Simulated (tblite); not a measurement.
**Run report: C$_{2}$H$_{11}$NOSi$_{2}$, geometry relaxation**

System: C$_{2}$H$_{11}$NOSi$_{2}$.
Method: GFN2-xTB geometry optimisation, gas phase (tblite 0.8.0).

It belongs to a series of runs on one base structure; here: H on Si replaced by CH2OCH3.

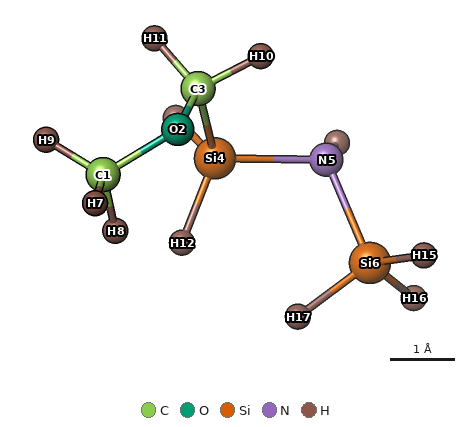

*The structure as given in the input (ball-and-stick view, seen at a tilt; atoms are numbered from 1 in the order of the input).*

### Input
```
{"job": {"kind": "relax", "xc": "GFN2-xTB", "basis": "xTB"}, "charge": 0, "multiplicity": 1}
C      2.528900    -0.117500    -0.687800
O      1.885400     0.880100     0.024300
C      1.111800     0.414100     1.072800
Si    -0.280400    -0.691100     0.582900
N     -1.816200     0.227400     0.792400
Si    -2.585500     0.543300    -0.813600
H      3.117400     0.414100    -1.488700
H      1.735600    -0.661600    -1.269000
H      3.208700    -0.761600    -0.137300
H      0.648900     1.348500     1.528800
H      1.668400    -0.069300     1.881300
H     -0.197600    -1.273100    -0.732100
H     -0.366700    -1.802500     1.578500
H     -2.464000    -0.290800     1.405600
H     -2.468900     1.976600    -1.082700
H     -3.956400     0.062100    -0.876300
H     -1.776200    -0.186600    -1.789000
```

The first line tells a small driver script what to run in tblite; the rest is the geometry in Å.

Run on 1 CPU thread, shared host.

Launch command:
```bash
OMP_NUM_THREADS=1 python <driver script> task.json out
```

### Log
```
step      E/eV     max force
  0    -553.34431    2.669
  1    -553.61490    1.250
  2    -553.69970    0.727
  3    -553.74261    0.574
  4    -553.79618    0.683
  5    -553.83166    0.458
  6    -553.86249    0.520
  7    -553.89642    0.502
  8    -553.92981    0.540
  9    -553.95770    0.456
 10    -553.97941    0.365
 11    -553.99778    0.324
 12    -554.01560    0.373
 13    -554.02738    0.447
 14    -554.03104    0.501
 15    -554.03930    0.171
 16    -554.04575    0.219
 17    -554.05811    0.361
 18    -554.06657    0.334
 19    -554.07322    0.228
 20    -554.07611    0.130
 21    -554.07909    0.125
 22    -554.08240    0.167
 23    -554.08570    0.174
 24    -554.08823    0.118
 25    -554.09033    0.121
 26    -554.09248    0.118
 27    -554.09480    0.158
 28    -554.09684    0.113
 29    -554.09826    0.111
 30    -554.09944    0.083
 31    -554.10092    0.113
 32    -554.10266    0.108
 33    -554.10430    0.121
 34    -554.10555    0.100
 35    -554.10638    0.082
 36    -554.10689    0.070
 37    -554.10727    0.044
 38    -554.10763    0.051
 39    -554.10809    0.072
 40    -554.10866    0.090
 41    -554.10922    0.066
 42    -554.10967    0.049
 43    -554.11009    0.043
 44    -554.11057    0.072
 45    -554.11111    0.072
 46    -554.11164    0.058
 47    -554.11215    0.063
 48    -554.11270    0.069
 49    -554.11336    0.086
 50    -554.11409    0.067
 51    -554.11491    0.086
 52    -554.11592    0.102
 53    -554.11722    0.112
 54    -554.11878    0.118
 55    -554.12057    0.116
 56    -554.12253    0.109
 57    -554.12419    0.110
 58    -554.12405    0.149
 59    -554.12623    0.083
 60    -554.12681    0.087
 61    -554.12762    0.067
 62    -554.12835    0.108
 63    -554.12982    0.134
 64    -554.13132    0.102
 65    -554.13212    0.044
 66    -554.13246    0.039
 67    -554.13287    0.051
 68    -554.13348    0.080
 69    -554.13190    0.258
 70    -554.13443    0.069
 71    -554.13479    0.061
 72    -554.13536    0.052
 73    -554.13593    0.076
 74    -554.13648    0.084
 75    -554.13706    0.052
 76    -554.13746    0.043
 77    -554.13778    0.043
 78    -554.13820    0.052
 79    -554.13860    0.038
 80    -554.13891    0.045
 81    -554.13915    0.048
 82    -554.13947    0.044
 83    -554.13993    0.043
 84    -554.14046    0.045
 85    -554.14090    0.041
 86    -554.14119    0.045
 87    -554.14141    0.037
 88    -554.14160    0.029
 89    -554.14184    0.033
 90    -554.14216    0.055
 91    -554.14251    0.058
 92    -554.14282    0.039
 93    -554.14311    0.047
 94    -554.14349    0.045
 95    -554.14409    0.083
 96    -554.14496    0.100
 97    -554.14591    0.076
 98    -554.14678    0.091
 99    -554.14765    0.090
100    -554.14867    0.079
101    -554.14963    0.093
102    -554.15106    0.120
103    -554.15222    0.086
104    -554.15345    0.076
105    -554.15404    0.072
106    -554.15528    0.087
107    -554.15602    0.073
108    -554.15685    0.090
109    -554.15782    0.094
110    -554.15937    0.068
111    -554.16017    0.065
112    -554.16055    0.040
113    -554.16073    0.038
114    -554.16093    0.035
115    -554.16121    0.042
116    -554.16161    0.053
117    -554.16222    0.059
118    -554.16299    0.060
119    -554.16368    0.049
120    -554.16417    0.053
121    -554.16458    0.066
122    -554.16504    0.064
123    -554.16588    0.074
124    -554.16650    0.074
125    -554.16724    0.085
126    -554.16795    0.064
127    -554.16875    0.143
128    -554.17003    0.122
129    -554.17127    0.255
130    -554.17448    0.287
131    -554.17887    0.190
132    -554.18121    0.309
133    -554.18561    0.274
134    -554.18866    0.382
135    -554.15848    1.160
136    -554.19402    0.080
137    -554.19686    0.095
138    -554.18637    1.019
139    -554.20051    0.095
140    -554.20217    0.073
141    -554.20338    0.395
142    -554.20534    0.111
143    -554.20644    0.051
144    -554.20925    0.072
145    -554.20982    0.121
146    -554.21075    0.073
147    -554.21221    0.065
148    -554.21312    0.081
149    -554.21389    0.074
150    -554.21456    0.065
151    -554.21518    0.056
152    -554.21571    0.078
153    -554.21622    0.097
154    -554.21673    0.057
155    -554.21717    0.047
156    -554.21753    0.037
157    -554.21775    0.034
158    -554.21805    0.028
159    -554.21825    0.030
160    -554.21838    0.029
161    -554.21851    0.025
162    -554.21867    0.027
163    -554.21882    0.028
164    -554.21898    0.036
165    -554.21917    0.041
166    -554.21939    0.029
167    -554.21960    0.034
168    -554.21977    0.032
169    -554.21998    0.038
170    -554.22034    0.057
171    -554.22095    0.069
172    -554.22188    0.105
173    -554.22295    0.090
174    -554.22420    0.109
175    -554.22540    0.097
176    -554.22717    0.119
177    -554.22941    0.139
178    -554.23296    0.189
179    -554.23820    0.186
180    -554.24647    0.208
181    -554.24047    0.496
182    -554.25013    0.144
183    -554.24823    0.298
184    -554.25533    0.105
185    -554.25764    0.096
186    -554.26177    0.160
187    -554.26487    0.137
188    -554.26730    0.112
189    -554.26852    0.080
190    -554.26957    0.065
191    -554.27061    0.053
192    -554.27096    0.059
193    -554.27135    0.039
194    -554.27159    0.043
195    -554.27172    0.039
196    -554.27187    0.037
197    -554.27206    0.035
198    -554.27223    0.040
199    -554.27242    0.043
200    -554.27266    0.038
201    -554.27300    0.040
202    -554.27339    0.039
203    -554.27380    0.043
204    -554.27421    0.055
205    -554.27464    0.057
206    -554.27515    0.048
207    -554.27569    0.043
208    -554.27616    0.059
209    -554.27645    0.048
210    -554.27659    0.134
211    -554.27688    0.058
212    -554.27716    0.038
213    -554.27744    0.044
214    -554.27771    0.033
215    -554.27798    0.031
216    -554.27829    0.053
217    -554.27872    0.066
218    -554.27931    0.069
219    -554.27992    0.075
220    -554.28039    0.043
221    -554.28058    0.123
222    -554.28096    0.041
223    -554.28119    0.028
224    -554.28141    0.017
225    -554.28150    0.022
226    -554.28154    0.010
227    -554.28155    0.010
```

### Trajectory as extended XYZ (Å, eV, eV/Å), 6 of the 228 frames kept, from step=0 to step=227
```
17
Properties=species:S:1:pos:R:3:forces:R:3 step=0 energy=-553.34431
C     2.5289   -0.1175   -0.6878   -0.2580   0.4910  -2.3710
O     1.8854    0.8801    0.0243    0.9980   0.6680   0.0860
C     1.1118    0.4141    1.0728   -0.7190   1.4820   1.3800
Si   -0.2804   -0.6911    0.5829   -2.3250  -0.6720   1.1250
N    -1.8162    0.2274    0.7924   -0.1850  -1.1890  -1.2370
Si   -2.5855    0.5433   -0.8136    0.5840   0.1890   0.9150
H     3.1174    0.4141   -1.4887   -0.2460  -0.3540   0.7770
H     1.7356   -0.6616   -1.2690    0.9230  -0.2940   0.5210
H     3.2087   -0.7616   -0.1373   -0.2320  -0.1260   0.2890
H     0.6489    1.3485    1.5288    0.5870  -0.8380  -0.3790
H     1.6684   -0.0693    1.8813    0.5350   0.1030  -0.0810
H    -0.1976   -1.2731   -0.7321    0.1030  -0.2670  -0.2670
H    -0.3667   -1.8025    1.5785    0.0830   0.2150  -0.2890
H    -2.4640   -0.2908    1.4056    0.5720   0.5760  -0.4160
H    -2.4689    1.9766   -1.0827   -0.0480  -0.0380   0.1110
H    -3.9564    0.0621   -0.8763   -0.1150  -0.0190   0.1280
H    -1.7762   -0.1866   -1.7890   -0.2570   0.0740  -0.2910
17
Properties=species:S:1:pos:R:3:forces:R:3 step=45 energy=-554.11111
C     2.5902   -0.0190   -0.7352   -0.0240   0.0070   0.0110
O     1.7220    0.8765   -0.0995    0.0100   0.0230   0.0080
C     1.0655    0.3464    1.0452   -0.0080  -0.0080  -0.0030
Si   -0.3409   -0.9138    0.6871   -0.0190  -0.0660  -0.0230
N    -1.8819   -0.1522    0.4886   -0.0030  -0.0010   0.0350
Si   -2.6474    0.5825   -0.8852    0.0200  -0.0050  -0.0090
H     3.1992    0.5763   -1.4160   -0.0320  -0.0380  -0.0170
H     2.0467   -0.7836   -1.3023    0.0210  -0.0020   0.0010
H     3.2456   -0.5242   -0.0133    0.0000   0.0350   0.0070
H     0.6466    1.2249    1.5431    0.0170   0.0010   0.0220
H     1.8176   -0.0812    1.7247    0.0160   0.0040  -0.0110
H    -0.0989   -1.6749   -0.5379    0.0070   0.0190   0.0320
H    -0.4443   -1.7920    1.8635   -0.0010   0.0350  -0.0450
H    -2.3401    0.0609    1.3613   -0.0130   0.0000  -0.0020
H    -2.4653    2.0379   -0.9034    0.0110   0.0150   0.0220
H    -4.0740    0.2658   -0.7608    0.0010   0.0120  -0.0110
H    -2.0476   -0.0183   -2.0698   -0.0030  -0.0290  -0.0180
17
Properties=species:S:1:pos:R:3:forces:R:3 step=91 energy=-554.14251
C     2.4906    0.0758   -0.7576   -0.0230  -0.0010  -0.0110
O     1.5036    0.8435   -0.1305   -0.0100   0.0250  -0.0220
C     1.0200    0.2679    1.0814    0.0040  -0.0050  -0.0070
Si   -0.3714   -1.0100    0.7502   -0.0410  -0.0360  -0.0200
N    -1.8961   -0.2434    0.4685   -0.0310   0.0110   0.0180
Si   -2.4814    0.6360   -0.9102   -0.0090  -0.0010  -0.0220
H     2.7140    0.5651   -1.7049    0.0070   0.0120   0.0260
H     2.1516   -0.9484   -0.9526    0.0110   0.0090   0.0020
H     3.4032    0.0302   -0.1463   -0.0100  -0.0130  -0.0070
H     0.6266    1.1087    1.6587    0.0080   0.0070  -0.0070
H     1.8607   -0.1463    1.6508    0.0200  -0.0090   0.0120
H    -0.0715   -1.7962   -0.4459   -0.0020   0.0070   0.0130
H    -0.5422   -1.8544    1.9379    0.0250   0.0130   0.0070
H    -2.4221   -0.0659    1.3099   -0.0110  -0.0100   0.0010
H    -2.0096    2.0240   -0.9427    0.0210  -0.0050   0.0100
H    -3.9430    0.6153   -0.7802    0.0210   0.0070   0.0090
H    -2.0399   -0.0900   -2.0965    0.0190  -0.0110  -0.0030
17
Properties=species:S:1:pos:R:3:forces:R:3 step=136 energy=-554.19402
C     2.1353    0.1957   -0.9208    0.0050  -0.0120  -0.0090
O     1.2689    0.9196   -0.0981    0.0100   0.0720   0.0240
C     0.9742    0.2876    1.1408   -0.0440  -0.0370   0.0370
Si   -0.3524   -1.0799    1.0062   -0.0210   0.0060  -0.0580
N    -1.8089   -0.3509    0.4385    0.0220   0.0480  -0.0080
Si   -2.0890    0.6812   -0.9372    0.0510  -0.0160   0.0060
H     2.3833    0.8498   -1.7545    0.0090   0.0050  -0.0400
H     1.6786   -0.7217   -1.3057   -0.0520  -0.0360  -0.0010
H     3.0549   -0.0748   -0.3860    0.0380   0.0050   0.0100
H     0.6093    1.0936    1.7808    0.0040   0.0050   0.0160
H     1.9008   -0.0925    1.5915    0.0230   0.0230  -0.0070
H     0.1215   -2.1382    0.1046    0.0060  -0.0530  -0.0200
H    -0.6385   -1.6539    2.3212    0.0290   0.0240   0.0480
H    -2.6442   -0.7035    0.8714   -0.0580  -0.0410   0.0150
H    -1.2499    1.8733   -0.8572   -0.0400  -0.0690  -0.0040
H    -3.5146    1.0109   -0.8379    0.0000   0.0140  -0.0210
H    -1.8362   -0.0843   -2.1675    0.0160   0.0640   0.0140
17
Properties=species:S:1:pos:R:3:forces:R:3 step=182 energy=-554.25013
C     1.8331    0.1744   -1.0467    0.0190  -0.0460  -0.0350
O     1.1341    0.9325   -0.1043   -0.0810  -0.0100   0.0480
C     0.9669    0.2830    1.1480    0.0770   0.0210   0.0630
Si   -0.3318   -1.1139    1.1645    0.0450   0.0360  -0.1180
N    -1.6895   -0.4870    0.3164   -0.0740  -0.0600   0.0450
Si   -1.8129    0.7662   -0.8921   -0.0970  -0.0790   0.0320
H     1.9454    0.8046   -1.9310   -0.0180  -0.0690   0.0560
H     1.2891   -0.7420   -1.3134    0.0720   0.0460   0.0020
H     2.8283   -0.0981   -0.6657   -0.0370  -0.0310  -0.0460
H     0.6563    1.0782    1.8270   -0.0280   0.0220   0.0160
H     1.9368   -0.0829    1.5123    0.0400   0.0280  -0.0480
H     0.2120   -2.3341    0.5445   -0.0080  -0.0130  -0.0050
H    -0.7116   -1.4045    2.5450   -0.0030  -0.0190   0.0860
H    -2.5566   -0.9614    0.5166    0.0680   0.0170  -0.0470
H    -1.2812    2.0239   -0.4045   -0.0340   0.1260   0.0620
H    -3.2669    0.8175   -1.0945    0.0020   0.0750  -0.0550
H    -1.1584    0.3557   -2.1322    0.0570  -0.0450  -0.0560
17
Properties=species:S:1:pos:R:3:forces:R:3 step=227 energy=-554.28155
C     1.7315    0.0777   -1.0826    0.0030  -0.0040  -0.0010
O     1.0580    0.9010   -0.1730    0.0010  -0.0030   0.0020
C     0.9574    0.3358    1.1256   -0.0010   0.0010   0.0020
Si   -0.3006   -1.0959    1.2154    0.0050   0.0020   0.0000
N    -1.5786   -0.5924    0.1821    0.0090   0.0020   0.0010
Si   -1.7591    0.8427   -0.8031    0.0020  -0.0010   0.0040
H     1.8105    0.6364   -2.0141   -0.0040  -0.0010   0.0050
H     1.1890   -0.8576   -1.2632    0.0010   0.0040   0.0000
H     2.7385   -0.1665   -0.7193    0.0010   0.0020  -0.0030
H     0.6286    1.1581    1.7623   -0.0010   0.0050   0.0020
H     1.9537    0.0341    1.4747   -0.0040  -0.0020  -0.0050
H     0.2883   -2.3634    0.7523   -0.0030  -0.0020   0.0000
H    -0.7367   -1.2577    2.6074   -0.0010   0.0020  -0.0020
H    -2.3561   -1.2299    0.1352   -0.0090   0.0000  -0.0040
H    -1.4474    2.0366   -0.0286    0.0000  -0.0020   0.0010
H    -3.1918    0.8235   -1.1378    0.0010  -0.0020   0.0010
H    -0.9921    0.7296   -2.0432   -0.0010  -0.0010  -0.0040
```

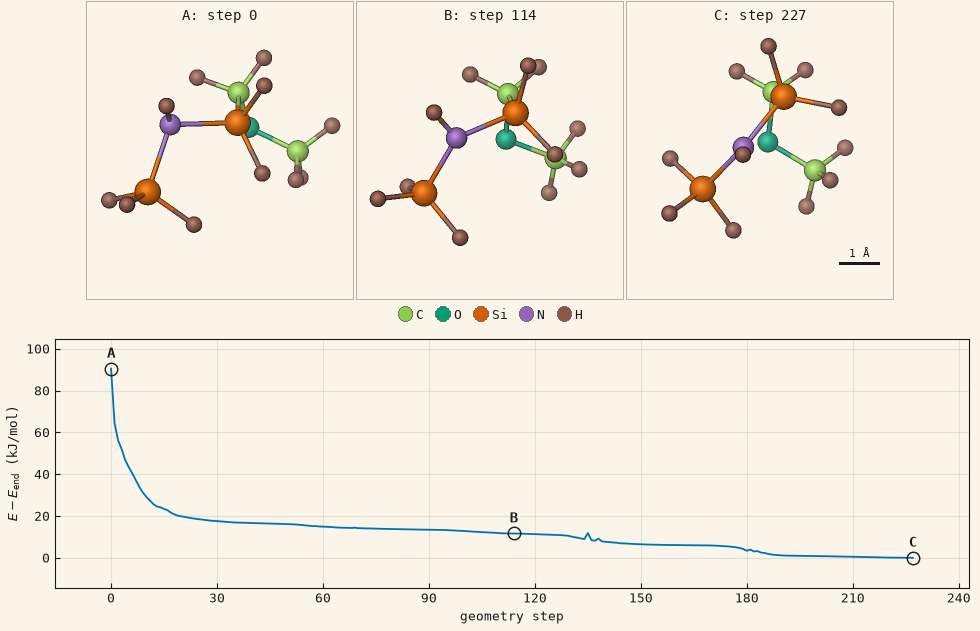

*Frames of the relaxation (ball-and-stick view, seen at an oblique angle) above the curves, on which the letters mark them (steps are counted from 0).*

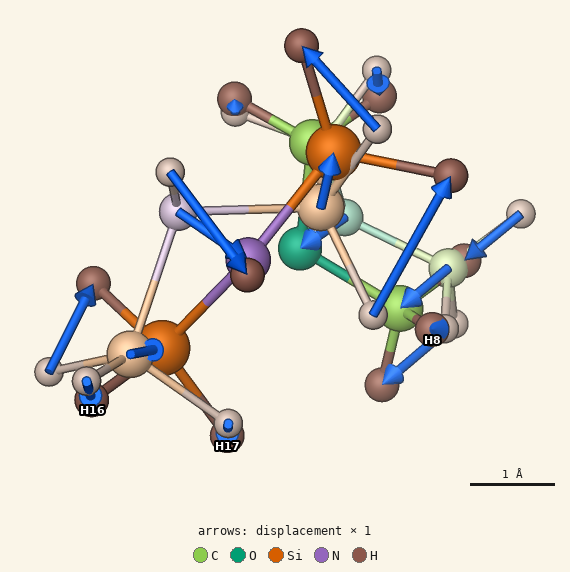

*Start (faint) and end (solid) with the displacements as blue arrows, at true length (ball-and-stick view, seen at an oblique angle). The two geometries are laid on each other by the best rigid fit.*

Over 227 geometry steps the energy falls by 90.4 kJ/mol. The largest force component goes from 2.4 to 0.009 eV/Å. H12 moves most after the best rigid fit: 2.00 Å. Largest moves by element: H 2.00 Å, N 1.06 Å, Si 0.87 Å, O 0.86 Å, C 0.86 Å. Distances before and after: Si4–N5 1.802 → 1.719 Å, C3–Si4 1.844 → 1.908 Å, N5–Si6 1.809 → 1.750 Å, C3–H10 1.138 → 1.091 Å. Among the angles that change: Si4–N5–Si6 110.4° → 130.9°, N5–Si6–H16 112.4° → 102.6°, N5–Si4–H13 104.6° → 112.4°. (Atoms are counted from 1 in the order of the input.)

### Key numbers

| quantity | value |
| --- | --- |
| outcome | converged |
| total energy | −554.2816 eV |
| wall time | 5.2 s |
| peak memory | 0.18 GiB |

Hardware: one thread of Intel Xeon at 2.5 GHz. The machine was shared with other jobs.
